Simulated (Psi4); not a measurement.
**Property calculation, with input and output: SiH4**

- system: SiH4, SMILES [H][Si]([H])([H])[H]
- method: FCI/3-21G, RHF (Psi4 1.11)

The geometry comes from this level: GFN2-xTB.

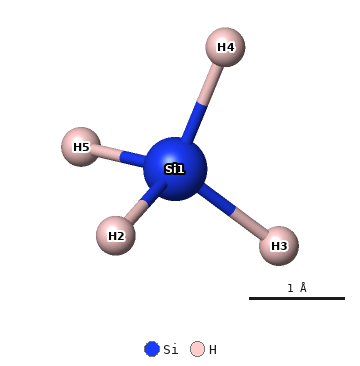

**Figure 1.** The structure (ball-and-stick view, seen at a tilt; atoms are numbered from 1 in the order of the input). Bond lengths as drawn: H–Si 1.46 Å.

### Input (job.in)
```
memory 1600 MB

molecule system {
  0 1
  Si     0.000060    -0.000040     0.000090
  H      0.011300    -0.019430     1.460880
  H      1.373450     0.011260    -0.497760
  H     -0.696580     1.196700    -0.465720
  H     -0.688230    -1.188490    -0.497490
  symmetry c1
}

set {
  reference           rhf
  scf_type            pk
  freeze_core         true
  opdm                true
  s_orthogonalization symmetric
  puream              false
  df_scf_guess        false
}

result, w = energy('fci/3-21G', return_wfn=True)
oeprop(w, 'ESP_AT_NUCLEI', 'WIBERG_LOWDIN_INDICES', title='FCI')
```

Machine: 1 thread of Intel Xeon @ 2.50GHz (Skylake/Cascade Lake), 176 GiB of memory available, shared host.

Run as:
```bash
psi4 -n 1 job.in job.out
```

### What the program printed
```
Psi4 1.11 release

   => Loading Basis Set <=

    Name: 3-21G
    Role: ORBITAL
    Keyword: BASIS

         ---------------------------------------------------------
                                   SCF
                              RHF Reference
                        1 Threads,   1525 MiB Core
         ---------------------------------------------------------

  ==> Geometry <==

    Molecular point group: c1
    Full point group: C1

    Geometry (in Angstrom), charge = 0, multiplicity = 1:

       Center              X                  Y                   Z               Mass
    ------------   -----------------  -----------------  -----------------  -----------------
         SI           0.000009445931    -0.000006297288     0.000014168897    27.976926534650
         H            0.011249445931    -0.019396297288     1.460804168897     1.007825032230
         H            1.373399445931     0.011293702712    -0.497835831103     1.007825032230
         H           -0.696630554069     1.196733702712    -0.465795831103     1.007825032230
         H           -0.688280554069    -1.188456297288    -0.497565831103     1.007825032230

  Running in c1 symmetry.

  Rotational constants: A =      2.93948  B =      2.93904  C =      2.93863 [cm^-1]
  Rotational constants: A =  88123.51870  B =  88110.28374  C =  88097.80417 [MHz]
  Nuclear repulsion =   21.615746946501567

  Charge       = 0
  Multiplicity = 1
  Electrons    = 18
  Nalpha       = 9
  Nbeta        = 9

  ==> Algorithm <==

  SCF Algorithm Type is PK.
  DIIS enabled.
  MOM disabled.
  Fractional occupation disabled.
  Guess Type is SAD.
  Energy threshold   = 1.00e-08
  Density threshold  = 1.00e-08
  Integral threshold = 1.00e-12

  ==> Primary Basis <==

  Basis Set: 3-21G
    Blend: 3-21G
    Number of shells: 15
    Number of basis functions: 21
    Number of Cartesian functions: 21
    Spherical Harmonics?: false
    Max angular momentum: 1

  ==> Integral Setup <==

  Using in-core PK algorithm.
   Calculation information:
      Number of atoms:                   5
      Number of AO shells:              15
      Number of primitives:             27
      Number of atomic orbitals:        21
      Number of basis functions:        21

      Integral cutoff                 1.00e-12
      Number of threads:                 1

  Performing in-core PK
  Using 53592 doubles for integral storage.
  We computed 7260 shell quartets total.
  Whereas there are 7260 unique shell quartets.

  ==> DiskJK: Disk-Based J/K Matrices <==

    J tasked:                  Yes
    K tasked:                  Yes
    wK tasked:                  No
    Memory [MiB]:             1144
    Schwarz Cutoff:          1E-12

    Using symmetric orthogonalization.
  Minimum eigenvalue in the overlap matrix is 2.7761482062E-02.
  Reciprocal condition number of the overlap matrix is 7.9167299584E-03.

  ==> Pre-Iterations <==

  SCF Guess: Superposition of Atomic Densities via on-the-fly atomic UHF (no occupation information).

   -------------------------
    Irrep   Nso     Nmo
   -------------------------
     A         21      21
   -------------------------
    Total      21      21
   -------------------------

  ==> Iterations <==

                        Total Energy        Delta E     RMS |[F,P]|

   @RHF iter SAD:  -289.17909442402402   -2.89179e+02   0.00000e+00
   @RHF iter   1:  -289.67541231749340   -4.96318e-01   4.18148e-03 ADIIS/DIIS
   @RHF iter   2:  -289.68508499393243   -9.67268e-03   1.04571e-03 ADIIS/DIIS
   @RHF iter   3:  -289.68592612242941   -8.41128e-04   2.72058e-04 ADIIS/DIIS
   @RHF iter   4:  -289.68599221333852   -6.60909e-05   3.62741e-05 DIIS
   @RHF iter   5:  -289.68599300589852   -7.92560e-07   1.67429e-06 DIIS
   @RHF iter   6:  -289.68599300736719   -1.46866e-09   1.48771e-07 DIIS
   @RHF iter   7:  -289.68599300737822   -1.10276e-11   6.35343e-09 DIIS
  Energy and wave function converged.

  ==> Post-Iterations <==

    Orbital Energies [Eh]
    ---------------------

    Doubly Occupied:

       1A    -68.281732     2A     -6.099698     3A     -4.195170
       4A     -4.195169     5A     -4.195168     6A     -0.749505
       7A     -0.487308     8A     -0.487289     9A     -0.487257

    Virtual:

      10A      0.186565    11A      0.186574    12A      0.186613
      13A      0.323572    14A      0.448680    15A      0.486618
      16A      0.486626    17A      0.486630    18A      1.332574
      19A      1.353941    20A      1.353969    21A      1.353988

    Final Occupation by Irrep:
              A
    DOCC [     9 ]
    NA   [     9 ]
    NB   [     9 ]

  @RHF Final Energy:  -289.68599300737822

   => Energetics <=

    Nuclear Repulsion Energy =             21.6157469465015666
    One-Electron Energy =                -444.2468877071369207
    Two-Electron Energy =                 132.9451477532571175
    Total Energy =                       -289.6859930073782152

Computation Completed

Properties will be evaluated at   0.000000,   0.000000,   0.000000 [a0]

Properties computed using the SCF density matrix

 Multipole Moments:

 ------------------------------------------------------------------------------------
     Multipole            Electronic (a.u.)      Nuclear  (a.u.)        Total (a.u.)
 ------------------------------------------------------------------------------------

 L = 1.  Multiply by 2.5417464519 to convert [e a0] to [Debye]
 Dipole X            :          0.0003970           -0.0002456            0.0001514
 Dipole Y            :         -0.0002965            0.0001637           -0.0001327
 Dipole Z            :          0.0005867           -0.0003684            0.0002183
 Magnitude           :                                                    0.0002970

 ------------------------------------------------------------------------------------

	total time  =          1 seconds =       0.02 minutes
 MINTS: Wrapper to libmints.

   Calculation information:
      Number of threads:                 1
      Number of atoms:                   5
      Number of AO shells:              15
      Number of SO shells:              15
      Number of primitives:             27
      Number of atomic orbitals:        21
      Number of basis functions:        21

      Number of irreps:                  1
      Integral cutoff                 1.00e-12
      Number of functions per irrep: [  21 ]

 OEINTS: Overlap, kinetic, potential, dipole, and quadrupole integrals
         stored in file 35.

      Computing two-electron integrals...done
      Computed 23385 non-zero two-electron integrals.
        Stored in file 33.

         ---------------------------------------------------------
                          Configuration Interaction
                            (a 'D E T C I' module)

         ---------------------------------------------------------

   ==> Parameters <==

    EX LEVEL       =        8      H0 BLOCKSIZE  =     1000
    VAL EX LEVEL   =        0      H0 GUESS SIZE =     1000
    H0COUPLINGSIZE =        0      H0 COUPLING   =       NO
    MAXITER        =       24      NUM PRINT     =       20
    NUM ROOTS      =        1      ICORE         =        1
    PRINT LVL      =        1      FCI           =      YES
    R CONV         = 1.00e-04      MIXED         =      YES
    E CONV         = 1.00e-06      MIXED4        =      YES
    R4S            =       NO      REPL OTF      =       NO
    DIAG METHOD    =      SEM      FOLLOW ROOT   =        0
    PRECONDITIONER = DAVIDSON      UPDATE        = DAVIDSON
    S              =   0.0000      Ms0           =      YES
    GUESS VECTOR   =  H0BLOCK      OPENTYPE      =     NONE
    COLLAPSE SIZE  =        1      HD AVG        = EVANGELISTI
    MAX NUM VECS   =       25      REF SYM       =     AUTO
    IOPEN        =       NO

    EX ALLOW       =  1  1  1  1  1  1  1  1
    STATE AVERAGE  =  0(1.00)

   ==> CI Orbital and Space information <==

   ------------------------------------
               Space    Total     A
   ------------------------------------
                 Nso       21    21
                 Nmo       21    21
               Ndocc        9     9
               Nsocc        0     0
   ------------------------------------
              CI Spaces
   ------------------------------------
        Dropped DOCC        5     5
              Active       16    16
        Dropped UOCC        0     0
   ------------------------------------

   ==> Setting up CI strings <==

    There are 1820 alpha and 1820 beta strings
    The CI space requires 3312400 (3.31E+06) determinants and 1 blocks

   ==> Transforming CI integrals <==

	Presorting SO-basis two-electron integrals.
	Sorting File: SO Ints (nn|nn) nbuckets = 1
	Constructing frozen core operators
	Starting first half-transformation.
	Sorting half-transformed integrals.
	First half integral transformation complete.
	Starting second half-transformation.
	Two-electron integral transformation complete.

   ==> Starting CI iterations <==

    H0 Block Eigenvalue = -289.71302117

    Simultaneous Expansion Method (Block Davidson Method)
    Using 1 initial trial vectors

     Iter   Root       Total Energy       Delta E      C RMS

   @CI  0:     0   -289.713021166601   -1.3160E+01   3.5074E-01
   @CI  1:     0   -289.769516022444   -5.6495E-02   8.6946E-02
   @CI  2:     0   -289.772132876183   -2.6169E-03   2.1966E-02
   @CI  3:     0   -289.772293638546   -1.6076E-04   6.2833E-03
   @CI  4:     0   -289.772308378042   -1.4739E-05   2.0561E-03
   @CI  5:     0   -289.772309908438   -1.5304E-06   6.4184E-04
   @CI  6:     0   -289.772310041080   -1.3264E-07   1.9547E-04
   @CI  7:     0   -289.772310053449   -1.2369E-08   5.8710E-05 c

   ==> Energetics <==

    SCF energy =         -289.685993007378215
    Total CI energy =    -289.772310053449132

   ==> FCI root 0 information <==

    FCI Root 0 energy =  -289.772310053449132

   The 20 most important determinants:

    *   1   -0.969749  (    0,    0)  6AX 7AX 8AX 9AX
    *   2    0.050028  (    1,    1)  6AX 7AX 8AX 10AX
    *   3    0.042394  (    6,    6)  6AX 7AX 9AX 11AX
    *   4    0.040908  (   17,   17)  6AX 8AX 9AX 12AX
    *   5    0.031438  (   36,   36)  6AX 7AX 9AX 13AX
    *   6    0.031435  (   35,   35)  6AX 7AX 8AX 13AX
    *   7    0.031425  (   37,   37)  6AX 8AX 9AX 13AX
    *   8    0.027441  (  128,  128)  6AX 8AX 9AX 15AX
    *   9    0.026255  (   38,   38)  7AX 8AX 9AX 13AX
    *  10    0.025436  (  210,  210)  6AX 7AX 8AX 16AX
    *  11    0.024315  (  331,  331)  6AX 7AX 9AX 17AX
    *  12    0.022078  (    1,   35)  6AX 7AX 8AX 10AA 13AB
    *  13    0.022078  (   35,    1)  6AX 7AX 8AX 10AB 13AA
    *  14   -0.022057  (   38,  128)  6AB 7AA 8AX 9AX 13AA 15AB
    *  15   -0.022057  (  128,   38)  6AA 7AB 8AX 9AX 13AB 15AA
    *  16    0.021350  (    7,    7)  6AX 8AX 9AX 11AX
    *  17   -0.021062  (    7,   16)  6AX 7AB 8AA 9AX 11AA 12AB
    *  18   -0.021062  (   16,    7)  6AX 7AA 8AB 9AX 11AB 12AA
    *  19   -0.020915  (   38,  210)  6AB 7AX 8AX 9AA 13AA 16AB
    *  20   -0.020915  (  210,   38)  6AA 7AX 8AX 9AB 13AB 16AA

		 "A good bug is a dead bug"

			 - Starship Troopers

		 "I didn't write FORTRAN.  That's the problem."

Properties will be evaluated at   0.000000,   0.000000,   0.000000 [a0]

Properties computed using the FCI density matrix

 Electrostatic potentials at the nuclear coordinates:
 ---------------------------------------------
   Center     Electrostatic Potential (a.u.)
 ---------------------------------------------
    1 SI           -49.034317143582
    2  H            -1.091124110473
    3  H            -1.091144046098
    4  H            -1.091157254462
    5  H            -1.091168043226
 ---------------------------------------------

  Wiberg Bond Indices using Orthogonal Lowdin Orbitals:

  Irrep: 1 Size: 5 x 5

                 1                   2                   3                   4                   5

    1     0.00000000000000     0.93809904168205     0.93810772630623     0.93809803564309     0.93812399208164
    2     0.93809904168205     0.00000000000000     0.00437355899700     0.00437384126743     0.00437341397608
    3     0.93810772630623     0.00437355899700     0.00000000000000     0.00437282778285     0.00437360821266
    4     0.93809803564309     0.00437384126743     0.00437282778285     0.00000000000000     0.00437221779544
    5     0.93812399208164     0.00437341397608     0.00437360821266     0.00437221779544     0.00000000000000

  Atomic Valences:

 #  #
 Irrep: 1
      1:    3.752428795713003
      2:    0.951219855922558
      3:    0.951227721298738
      4:    0.951216922488799
      5:    0.951243232065811

    Psi4 run time: 0:00:51.37
```

### Results in brief

```json
{"quantity": "outcome", "value": "converged"}
{"quantity": "total energy", "value": "−289.772310 hartree"}
{"quantity": "SCF energy", "value": "−289.685993 hartree"}
{"quantity": "correlation energy", "value": "−0.086317 hartree"}
{"quantity": "basis functions", "value": "21"}
{"quantity": "wall time", "value": "53 s"}
{"quantity": "peak memory", "value": "0.27 GiB"}
```

Settings chosen away from the usual ones: s_orthogonalization set to symmetric; puream set to false; df_scf_guess set to false.
